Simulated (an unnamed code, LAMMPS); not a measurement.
# Charge trapping in a frame of amorphous poly(p-phenylene) (as short chains C38H30) from 300 K (204 atoms), part 3 of 4

Aim: add and remove one electron in a frame of amorphous poly(p-phenylene) (as short chains C38H30) from 300 K (204 atoms), with atoms held and relaxed, and read trapping energy and localisation.

unnamed code; Kohn-Sham DFT, PBE+D4, PAW (set soft_2), plane waves.

The cell: 114 C and 90 H. The network of contacts between molecules at the start is that of the classical potential that made the cell. The Brillouin zone is sampled at Γ only, in a cell whose shortest periodic width is 13 Å.

So far. Step 3 (Relaxation): The relaxation converged after 30 steps, 8.31 eV below its start, with a largest force component of 0.026 eV/Å. Step 5 (An extra electron, atoms held): An extra electron, atoms held: the energy stands 2.85 eV above that of the reference, with a moment of 0.98 μB.

**6. An extra electron, atoms relaxed**

The atoms now respond to the charge; the energy gained comes from screening by the atoms, from trapping if the charge localises, and from any strain left in the reference.

input.yaml reads:

```yaml
crystal:
  lattice:
    - [13.09353, 0.0, 0.0]
    - [0.0, 13.09353, 0.0]
    - [0.0, 0.0, 13.09353]
  atoms:
    [... the 204 atom lines of step 4 ...]
total_charge: -1
kpoints:
  mp_grid: { grid: [1, 1, 1] }
hamiltonian:
  xc: pbe
  dispersion: d4
scf:
  occupations: { method: fermi_dirac, width: 0.01 }
  lower_state_search: "off"
output:
  forces: true
magnetization:
  spin_polarized: true
  initial_magnetization: 1
relax:
  f_tol: 0.05
  max_steps: 90
```

Started as:

```bash
$ dft run input.yaml --threads 4 --pin off --max-ram 8192MiB --backend cpu --events-out ev --progress --plain --runs-dir out
```

Numbers of over 12 decimals in the logs are rounded to 6 here.

The program printed:

```text
[...]
Crystal: 204 atoms, lattice volume = 2244.762 Å³
Basis set: ecut = 420 eV, 43819 PW (Γ), exchange–correlation on 180×180×180 points (8 copies of the dense FFT grid, shifted against one another)
Bands: 478, of which v1, the nominal top of the filled ones, is band 274 counted from 1 (273 counted from 0)
Symmetry: 1 space group operations
[...]
k-points: 1
[...]
Starting moments: Σ|m| = 1 μB on 204 of 204 sites
[...]
SCF iter   1: F=—  HF=-30161.919685 eV  |F-HF|=—  |Δ(HF+E_count)|=         —  Δρ=5.60e-2 (↑5.58e-2 ↓5.60e-2)  dr2=3.04e2  dr2_m=2.25e-2  M=1.000 μB ∫|m|=1.016 μB  β_m=1.00  ethr=3.10e-3  ⟨swp⟩=5.0  Hψ=3866  notcnv=0  defer=316
[...]
SCF iter  23: F=-30050.637492 eV  HF=-30050.637494 eV  |F-HF|=2.15e-6  |Δ(HF+E_count)|=   5.80e-7  Δρ=4.81e-6 (↑4.81e-6 ↓2.26e-6)  dr2=2.50e-6  dr2_m=1.58e-7  M=0.975 μB ∫|m|=1.120 μB  ethr=5.78e-9  ⟨swp⟩=1.0  Hψ=1530  notcnv=0
SCF 1 converged in 23 iterations: F = -30050.637492 eV  dr2 = 2.50e-6
[...]
relax step   1: F+E_penalty+E_count = -30050.63749159 eV  Δ(F+E_penalty+E_count) = +0.000e0 eV  max|allowed force component| = 4.814e-1 eV/Å  Δτ_max = 0.0000 Å  (23 SCF iters, dr2 threshold 6.25e-5 eV, accepted)
[... from here on, the SCF cycles and remarks between the steps are left out ...]
relax step   2: F+E_penalty+E_count = -30050.66846345 eV  Δ(F+E_penalty+E_count) = -3.097e-2 eV  max|allowed force component| = 3.177e-1 eV/Å  Δτ_max = 0.0504 Å  (15 SCF iters, dr2 threshold 1.45e-5 eV, accepted)
relax step   3: F+E_penalty+E_count = -30050.69252968 eV  Δ(F+E_penalty+E_count) = -2.407e-2 eV  max|allowed force component| = 9.998e-2 eV/Å  Δτ_max = 0.1349 Å  (14 SCF iters, dr2 threshold 6.31e-6 eV, accepted)
relax step   4: F+E_penalty+E_count = -30050.70071866 eV  Δ(F+E_penalty+E_count) = -8.189e-3 eV  max|allowed force component| = 1.010e-1 eV/Å  Δτ_max = 0.0767 Å  (15 SCF iters, accepted)
relax step   5: F+E_penalty+E_count = -30050.70948737 eV  Δ(F+E_penalty+E_count) = -8.769e-3 eV  max|allowed force component| = 6.659e-2 eV/Å  Δτ_max = 0.1047 Å  (15 SCF iters, accepted)
relax step   6: F+E_penalty+E_count = -30050.71439630 eV  Δ(F+E_penalty+E_count) = -4.909e-3 eV  max|allowed force component| = 7.355e-2 eV/Å  Δτ_max = 0.0991 Å  (15 SCF iters, accepted)
relax step   7: F+E_penalty+E_count = -30050.71752460 eV  Δ(F+E_penalty+E_count) = -3.128e-3 eV  max|allowed force component| = 7.068e-2 eV/Å  Δτ_max = 0.0564 Å  (14 SCF iters, accepted)
relax step   8: F+E_penalty+E_count = -30050.72040563 eV  Δ(F+E_penalty+E_count) = -2.881e-3 eV  max|allowed force component| = 4.692e-2 eV/Å  Δτ_max = 0.0575 Å  (12 SCF iters, dr2 threshold 4.61e-6 eV, accepted)
relax step   9: F+E_penalty+E_count = -30050.72040573 eV  Δ(F+E_penalty+E_count) = -9.820e-8 eV  max|allowed force component| = 4.695e-2 eV/Å  Δτ_max = 0.0000 Å  (5 SCF iters, accepted)
relax step  10: F+E_penalty+E_count = -30050.72259364 eV  Δ(F+E_penalty+E_count) = -2.188e-3 eV  max|allowed force component| = 4.028e-2 eV/Å  Δτ_max = 0.0563 Å  (14 SCF iters, accepted)
SCF converged after 14 iterations
Magnetization: 0.9684 μB (273.9842 up, 273.0158 down)
Absolute magnetization: 1.1255 μB (∫|ρ↑−ρ↓|, with the PAW one-centre terms)
[...]
Per-site moments (μB) at R_I (Å): [(-0.000164598, 0.452665), (0.00666664, 0.577061), (-0.000924688, 0.450312), (0.00269763, 0.449103), (0.000420234, 0.579792), [...]
Free energy (F): -30050.722594 eV
[...]
Internal energy: -30050.717158 eV  (E = F + TS)
E sigma→0 (E₀):  -30050.719876 eV
Entropy (-TS):   -0.005436 eV (-0.027 meV/atom)
Fermi energy:    2.903632 eV
[...]
--- Forces (eV/Å), atoms counted from 1 ---
  atom   1  C     -0.01268310     0.01138568     0.01019274
  atom   2  C     -0.00110913    -0.00172756     0.00388216
  atom   3  C     -0.00446112    -0.00170234     0.00300521
  atom   4  C     -0.00142046     0.00155885     0.00320125
  atom   5  C      0.00617606     0.00101783    -0.00463607
  atom   6  C     -0.00276128     0.00080886    -0.00221802
  atom   7  C     -0.00301070     0.00378133    -0.00721301
  atom   8  C     -0.00177523     0.00404857     0.00340009
  atom   9  C      0.00345635     0.00857100    -0.00661541
  atom  10  C      0.00315808     0.00477463    -0.00544455
  atom  11  C      0.00188135    -0.00454382    -0.00112783
  atom  12  C     -0.00517979     0.01323759     0.01252775
  atom  13  C     -0.00109414    -0.01267071     0.00198555
  atom  14  C      0.00208947     0.00937657     0.00350704
[...]
atom 203  H      0.02256248     0.00304101    -0.01726232
  atom 204  H      0.00091955     0.01078181     0.00103101
  max |Σ_I F_I| component: 1.22e-5 eV/Å
--- Relaxed structure (10 steps of the walk, 10 accepted, 0 SCFs on fresh bases) ---
  F+E_penalty+E_count = -30050.72259364 eV   max|allowed force component| = 4.028e-2 eV/Å
  atoms:
    - { symbol: C, position: [0.049369, 0.156272, 0.506876] }
    - { symbol: C, position: [0.079090, 0.051598, 0.470967] }
    - { symbol: C, position: [0.099651, 0.971671, 0.538821] }
    - { symbol: C, position: [0.121053, 0.873431, 0.503954] }
[...]
- { symbol: H, position: [0.652980, 0.591222, 0.745749] }
```

Elapsed: 7.6 min, on 4 threads of Intel Xeon Platinum 8375C at 2.90GHz (Ice Lake), shared host; peak memory 5.2 GiB; 29 min of CPU time.

The relaxation converged after 10 steps, 0.0851 eV below its start, with a largest force component of 0.040 eV/Å.

An extra electron, atoms relaxed: the energy stands 2.77 eV above that of the reference, with a moment of 0.97 μB.

**7. An extra electron, levels at the relaxed geometry**

A single point at the new geometry gives levels and spin density.

input.yaml reads:

```yaml
crystal:
  lattice:
    - [13.09353, 0.0, 0.0]
    - [0.0, 13.09353, 0.0]
    - [0.0, 0.0, 13.09353]
  atoms:
    - { symbol: C, position: [0.04937, 0.15627, 0.50688] }
    - { symbol: C, position: [0.07909, 0.0516, 0.47097] }
    - { symbol: C, position: [0.09965, 0.97167, 0.53882] }
    - { symbol: C, position: [0.12105, 0.87343, 0.50395] }
    - { symbol: C, position: [0.12374, 0.85045, 0.39913] }
    - { symbol: C, position: [0.10424, 0.93165, 0.33129] }
    [... 192 atom lines left out ...]
    - { symbol: H, position: [0.51618, 0.55663, 0.59233] }
    - { symbol: H, position: [0.64604, 0.84962, 0.66257] }
    - { symbol: H, position: [0.61259, 0.90734, 0.48764] }
    - { symbol: H, position: [0.65693, 0.72058, 0.78716] }
    - { symbol: H, position: [0.54078, 0.65098, 0.79235] }
    - { symbol: H, position: [0.65298, 0.59122, 0.74575] }
total_charge: -1
kpoints:
  mp_grid: { grid: [1, 1, 1] }
hamiltonian:
  xc: pbe
  dispersion: d4
scf:
  occupations: { method: fermi_dirac, width: 0.01 }
  lower_state_search: "off"
output:
  forces: true
  stress: true
  populations: true
  dos:
    method: { smearing: { sigma: 0.15 } }
    de: 0.1
    projected: { site_lists: { C: [C], H: [H] } }
  eigenvalues: true
  write_density: true
  write_potential: true
  volumetric_format: npy
magnetization:
  spin_polarized: true
  initial_magnetization: 1
```

The program printed:

```text
[...]
Crystal: 204 atoms, lattice volume = 2244.762 Å³
Basis set: ecut = 420 eV, 43819 PW (Γ), exchange–correlation on 180×180×180 points (8 copies of the dense FFT grid, shifted against one another)
Bands: 478, of which v1, the nominal top of the filled ones, is band 274 counted from 1 (273 counted from 0)
Symmetry: 1 space group operations
[...]
k-points: 1
[...]
Starting moments: Σ|m| = 1 μB on 204 of 204 sites
[...]
SCF iter   1: F=—  HF=-30161.440364 eV  |F-HF|=—  |Δ(HF+E_count)|=         —  Δρ=5.59e-2 (↑5.58e-2 ↓5.59e-2)  dr2=3.02e2  dr2_m=3.55e-2  M=1.000 μB ∫|m|=1.026 μB  β_m=1.00  ethr=3.10e-3  ⟨swp⟩=5.0  Hψ=3868  notcnv=0  defer=318
[...]
SCF iter   2: F=—  HF=-30094.178857 eV  |F-HF|=—  |Δ(HF+E_count)|=         —  Δρ=3.63e-2 (↑3.63e-2 ↓3.63e-2)  dr2=1.20e2  dr2_m=9.65e-4  M=0.965 μB ∫|m|=1.056 μB  β_m=0.30  ethr=3.10e-3  ⟨swp⟩=2.0  Hψ=1662  notcnv=0  defer=392
[...]
SCF iter   9: F=—  HF=-30050.726840 eV  |F-HF|=—  |Δ(HF+E_count)|=   1.61e-3  Δρ=4.57e-4 (↑4.57e-4 ↓2.66e-4)  dr2=4.68e-2  dr2_m=5.84e-4  M=0.965 μB ∫|m|=1.081 μB  β_m=0.30  ethr=1.73e-5  ⟨swp⟩=7.5  Hψ=642  notcnv=0  defer=392
[...]
SCF iter  11: F=—  HF=-30050.722379 eV  |F-HF|=—  |Δ(HF+E_count)|=   5.58e-4  Δρ=2.18e-4 (↑2.18e-4 ↓1.58e-4)  dr2=1.03e-2  dr2_m=1.60e-4  M=0.950 μB ∫|m|=1.072 μB  β_m=0.25  ethr=6.25e-6  ⟨swp⟩=4.0  Hψ=843  notcnv=0  defer=392
[...]
SCF iter  20: F=-30050.722593 eV  HF=-30050.722593 eV  |F-HF|=3.56e-9  |Δ(HF+E_count)|=   2.53e-8  Δρ=4.02e-7 (↑3.08e-7 ↓4.02e-7)  dr2=6.64e-9  dr2_m=1.96e-9  M=0.968 μB ∫|m|=1.125 μB  β_m=0.73  ethr=9.42e-12  ⟨swp⟩=5.0  Hψ=4156  notcnv=0
SCF iter  21: F=-30050.722593 eV  HF=-30050.722593 eV  |F-HF|=1.79e-9  |Δ(HF+E_count)|=   2.72e-9  Δρ=1.36e-7 (↑1.36e-7 ↓1.03e-7)  dr2=2.09e-9  dr2_m=1.45e-10  M=0.968 μB ∫|m|=1.126 μB  ethr=1.21e-12  ⟨swp⟩=5.0  Hψ=4145  notcnv=0
SCF 1 converged in 21 iterations: F = -30050.722593 eV  dr2 = 2.09e-9
[...]
SCF converged after 21 iterations
Magnetization: 0.9685 μB (273.9842 up, 273.0158 down)
Absolute magnetization: 1.1255 μB (∫|ρ↑−ρ↓|, with the PAW one-centre terms)
[...]
Per-site moments (μB) at R_I (Å): [(-0.000164626, 0.452656), (0.00666846, 0.577060), (-0.000924853, 0.450320), (0.00269827, 0.449137), (0.00042016, 0.579769), [...]
Free energy (F): -30050.722593 eV
[...]
Internal energy: -30050.717159 eV  (E = F + TS)
E sigma→0 (E₀):  -30050.719876 eV
Entropy (-TS):   -0.005434 eV (-0.027 meV/atom)
Fermi energy:    2.903537 eV
[...]
Σ components = -30050.722593   (vs F -30050.722593, Δ=0.00e0)
--- Forces (eV/Å), atoms counted from 1 ---
  atom   1  C     -0.01345751     0.01284053     0.00887442
  atom   2  C     -0.00085849    -0.00418409     0.00346849
  atom   3  C     -0.00481383    -0.00047266     0.00388623
  atom   4  C     -0.00037621    -0.00103007     0.00719050
[...]
atom 204  H     -0.00089973     0.01317807     0.00139093
  max |Σ_I F_I| component: 1.51e-5 eV/Å
--- Stress (GPa, compression-positive) ---
       -0.363370       0.002656      -0.010507
        0.002656      -0.356506      -0.091835
       -0.010507      -0.091837      -0.329873
  P = ⅓ Tr σ = -0.3499 GPa (-3.499 kbar)
--- Band table (eV) ---
[...]
--- Löwdin populations: 204 sites ---
  site symbol       q [e]    m [muB]
     0      C      4.4521    -0.0008
     1      C      3.9418     0.0182
     2      C      4.1368    -0.0044
[...]
203      H      0.8029     0.0001
  spilling = 0.011693 (of n_electrons = 547.000000)
```

Elapsed: 92 s, on 4 threads; peak memory 5.4 GiB; 5.9 min of CPU time.

An extra electron, levels at the relaxed geometry: the energy stands 2.77 eV above that of the reference, with a moment of 0.97 μB.

The levels nearest the highest filled one (over half full), pooled over k-points and spins:

```csv
level less the highest filled one (eV),occupation
-2.42,1
-2.23,1
-2.14,1
0,0.936
0.0586,0.04
0.0723,0.011
0.0752,0.008
0.0793,0.005
```

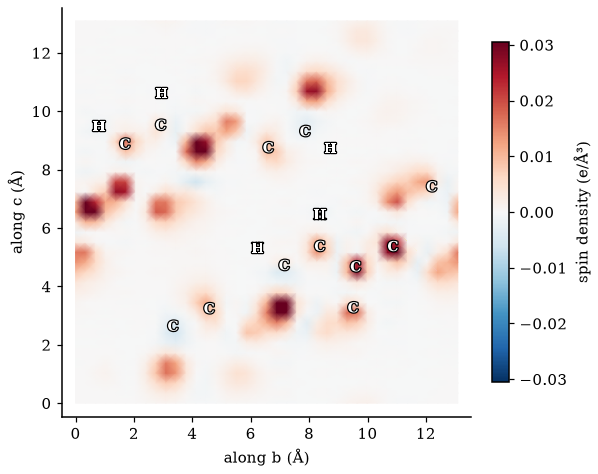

Spin density in the bc plane at fractional x = 0.192, with atoms of C and H within 0.2 Å of it. The map starts off the cell's origin, so that atoms lie inside it.

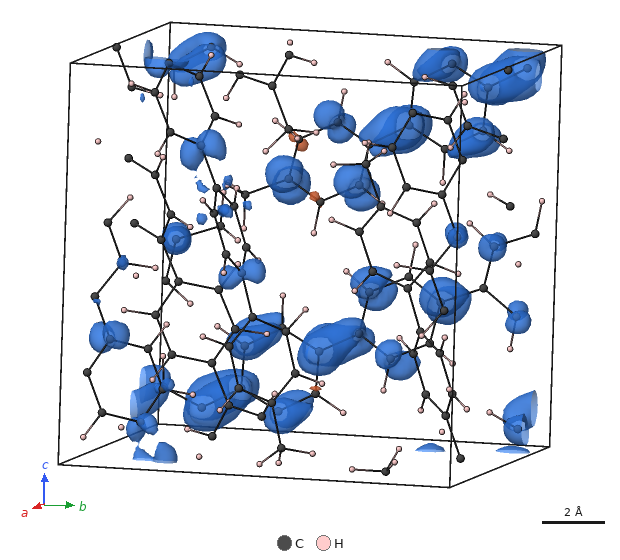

Surfaces of spin density = ±0.0052 e/Å³, which hold about 50 % of the integral of its size. The two colours are the two signs. Bonds to atoms that aren't drawn are left out.

**8. Neutral at the geometry of the electron**

The neutral cell at the new geometry gives the energy of that geometry without the charge.

input.yaml reads:

```yaml
crystal:
  lattice:
    - [13.09353, 0.0, 0.0]
    - [0.0, 13.09353, 0.0]
    - [0.0, 0.0, 13.09353]
  atoms:
    [... the 204 atom lines of step 7 ...]
kpoints:
  mp_grid: { grid: [1, 1, 1] }
hamiltonian:
  xc: pbe
  dispersion: d4
scf:
  occupations: { method: gaussian, width: 0.05 }
output:
  forces: true
  stress: true
  populations: true
  dos:
    method: { smearing: { sigma: 0.15 } }
    de: 0.1
    projected: { site_lists: { C: [C], H: [H] } }
  eigenvalues: true
```

The program printed:

```text
[...]
Crystal: 204 atoms, lattice volume = 2244.762 Å³
Basis set: ecut = 420 eV, 43819 PW (Γ), exchange–correlation on 180×180×180 points (8 copies of the dense FFT grid, shifted against one another)
Bands: 477, of which v1, the nominal top of the filled ones, is band 273 counted from 1 (272 counted from 0)
Symmetry: 1 space group operations
[...]
k-points: 1
[...]
SCF iter   1: F=—  HF=-30053.406181 eV  |F-HF|=—  |Δ(HF+E_count)|=         —  Δρ=3.34e-3  dr2=4.26e-1  ethr=1.77e-3  ⟨swp⟩=5.0  Hψ=1948  notcnv=0  defer=173
[...]
SCF iter   9: F=—  HF=-30053.370322 eV  |F-HF|=—  |Δ(HF+E_count)|=   1.25e-7  Δρ=1.69e-6  dr2=1.14e-7  ethr=1.83e-11  ⟨swp⟩=19.0  Hψ=3427  notcnv=0
SCF iter  10: F=-30053.370322 eV  HF=-30053.370322 eV  |F-HF|=3.09e-10  |Δ(HF+E_count)|=   1.52e-8  Δρ=5.77e-7  dr2=1.33e-8  ethr=1.83e-11  ⟨swp⟩=3.0  Hψ=1027  notcnv=0
SCF 1 converged in 10 iterations: F = -30053.370322 eV  dr2 = 1.33e-8
[...]
SCF converged after 10 iterations
Free energy (F): -30053.370322 eV
[...]
Internal energy: -30053.370322 eV  (E = F + TS)
E sigma→0 (E₀):  -30053.370322 eV
Fermi energy:    1.538063 eV
[...]
Σ components = -30053.370322   (vs F -30053.370322, Δ=0.00e0)
--- Forces (eV/Å), atoms counted from 1 ---
  atom   1  C     -0.02599175    -0.00837169     0.02033820
  atom   2  C     -0.00883489    -0.01479456    -0.02336326
  atom   3  C      0.01351240    -0.00570886     0.00621102
  atom   4  C      0.01331483    -0.03036271    -0.06834716
[...]
atom 204  H      0.00147966     0.01289108     0.00178355
  max |Σ_I F_I| component: 4.63e-5 eV/Å
--- Stress (GPa, compression-positive) ---
       -0.259966       0.039736       0.004392
        0.039736      -0.297820      -0.007641
        0.004393      -0.007642      -0.374577
  P = ⅓ Tr σ = -0.3108 GPa (-3.108 kbar)
--- Band table (eV) ---
[...]
--- Löwdin populations: 204 sites ---
  site symbol       q [e]
     0      C      4.4504
     1      C      3.9273
     2      C      4.1300
[...]
203      H      0.8023
  spilling = 0.011747 (of n_electrons = 546.000000)
```

Elapsed: 33 s, on 4 threads; peak memory 3 GiB; 2.1 min of CPU time.

Neutral at the geometry of the electron: the energy stands 0.118 eV above that of the reference.

(Continued in part 4 of 4.)

[Logs are printed without paths, hosts, clocks, repeated set-up lines and the standing remarks that a program may print on its own settings, such as how far it seeks lower states.]

[Hosts, paths, dates, database ids (printed as entryN), source tags and the programs' standing remarks are cut or masked in the printed files.]
